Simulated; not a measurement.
# Where the states of liquid dimethylformamide at 298 K lie

Liquid dimethylformamide at 298 K. The cell, 108 atoms, is a snapshot of molecular dynamics with a classical force field. Computed with PBEsol (a plane-wave cutoff of 420 eV and the Γ point alone). The curves show what each element contributes.

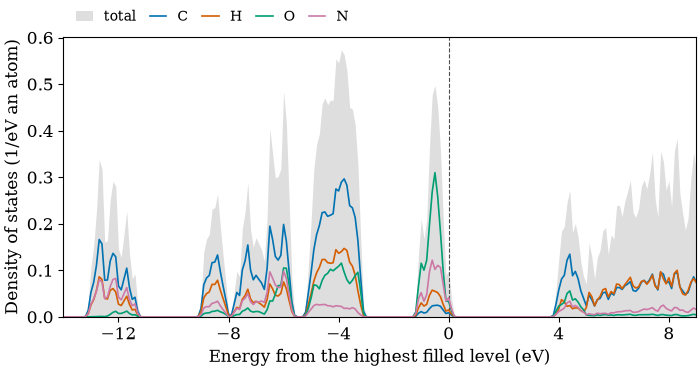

The gap between the highest filled and the lowest empty level is 4.0 eV. Only the Γ point was run; other k-points may narrow this a little. The uppermost 1.5 eV of filled states are mostly O p (about 55 %), then N p (25 %) and H s (15 %). In the first eV above the gap, C p has the largest share (about 45 %). The coloured curves come from projections on atomic orbitals, which miss part of the empty states. PBEsol as a rule gives too small a gap. This cell is one sample of the disorder; single levels at the edges of the gap, and with them its width, differ from sample to sample.

The run (SCF and DOS, PBEsol, H7C3NO, 108 atoms, k-mesh 1×1×1, cutoff 420 eV) took 11 s on 4 threads of Arm Neoverse V2, shared host.
